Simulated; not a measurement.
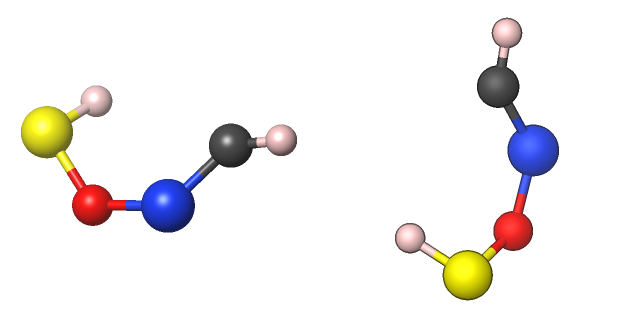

The same structure drawn twice, from different directions. Colours: carbon dark grey, silicon blue, oxygen red, sulfur yellow, hydrogen pink.

Give the formula.

CH₂OSSi, 6 atoms: 1 carbon, 2 hydrogen, 1 oxygen, 1 sulfur and 1 silicon.

Count the bonded pairs by element.

1 C–Si, 1 O–Si, 1 O–S, 1 C–H, 1 S–H.

More results for the same structure follow; atom numbers are the same in all pictures, views and colours differ. The computed structure is the end point of a PBE0-D4/def2-TZVP optimisation. No frequency run is at hand to confirm it as a minimum.

Symmetry

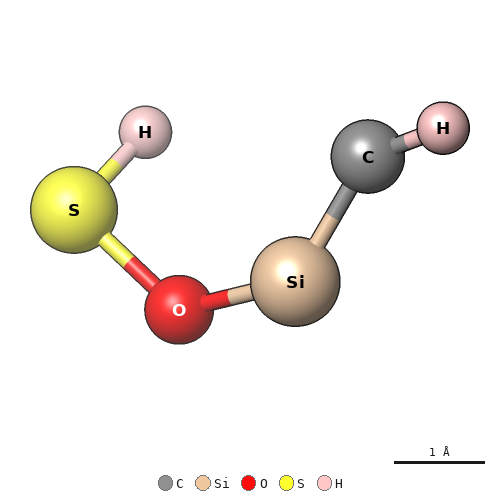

Atoms fade into the background with distance from the viewer. No frequency run is at hand to confirm it as a minimum. Masses are those of the most abundant isotopes; constants are for the rigid equilibrium geometry.

Classify the rotor and give the rotational constants (cm⁻¹).

An asymmetric top (C1): A = 0.491, B = 0.0879, C = 0.0755 cm⁻¹. Ray's parameter κ is −0.94, close to the prolate limit.

Dipole moment

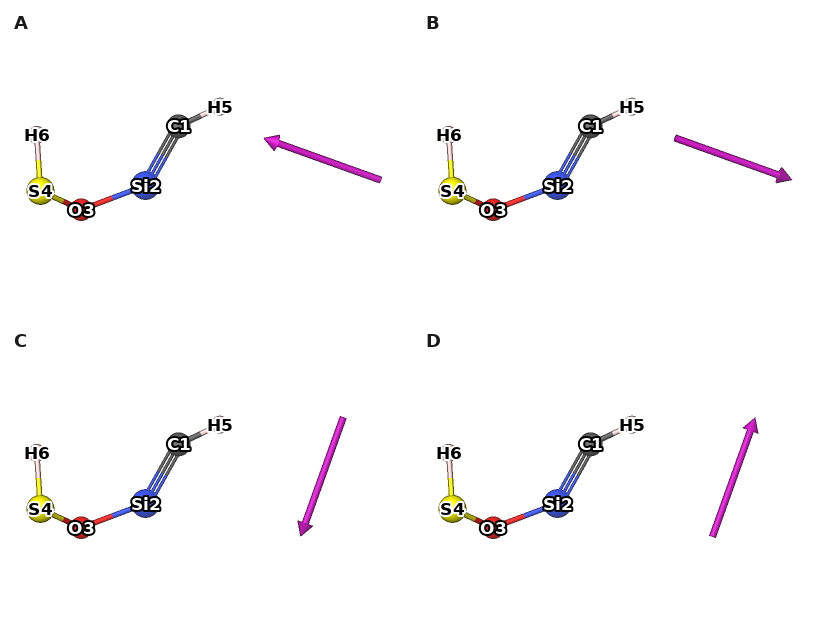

The same molecule four times, each with an arrow. No frequency run is at hand to confirm it as a minimum. Properties computed with RKS PBE0-D4/def2-TZVP.

Which arrow points along the dipole moment, from the negative to the positive end?

A. The dipole moment is 0.46 D; it points from the side of H5 to the side of H6 (the outermost atoms at the two ends).

Electronic properties

No frequency run is at hand to confirm it as a minimum. Level of theory: RKS PBE0-D4/def2-TZVPP.

Computed properties:

- HOMO energy (Kohn–Sham orbital): −6.71 eV
- LUMO energy (Kohn–Sham orbital): −3.65 eV
- HOMO–LUMO gap: 3.06 eV

Charges

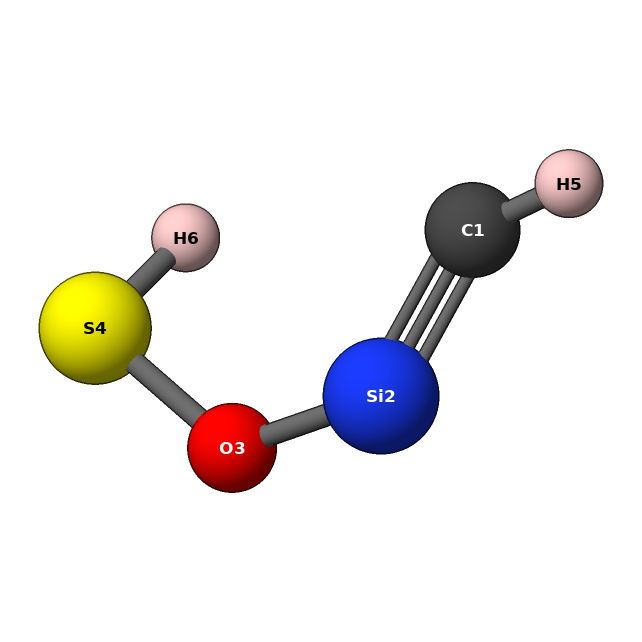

The questions are on Mulliken charges. No frequency run is at hand to confirm it as a minimum. Method: RKS PBE0-D4/def2-TZVP.

Which atom carries the highest charge (most positive or least negative)?

Si2 (0.35 e).

And the lowest?

C1, O3 (−0.34 e).

List the Mulliken charges.

```csv
atom,value (e)
C1,−0.34
Si2,0.35
O3,−0.34
S4,−0.02
H5,0.17
H6,0.17
```

Mulliken values depend strongly on the basis set and can even reverse the polarity of a bond.

Wall time of the runs with 6 atoms in the input: PBE0-D4/def2-TZVPP, 4.6 s; PBE0-D4/def2-TZVP relaxation, 1.7 min. They ran on 2 threads of Intel Xeon Platinum 8259CL. Launch command: `dft run in.yaml --threads 2 --pin off --events-out ev --progress --plain --max-ram 4352MiB`. This isn't a like-for-like benchmark. The hosts were shared with other jobs. The program was a development build.
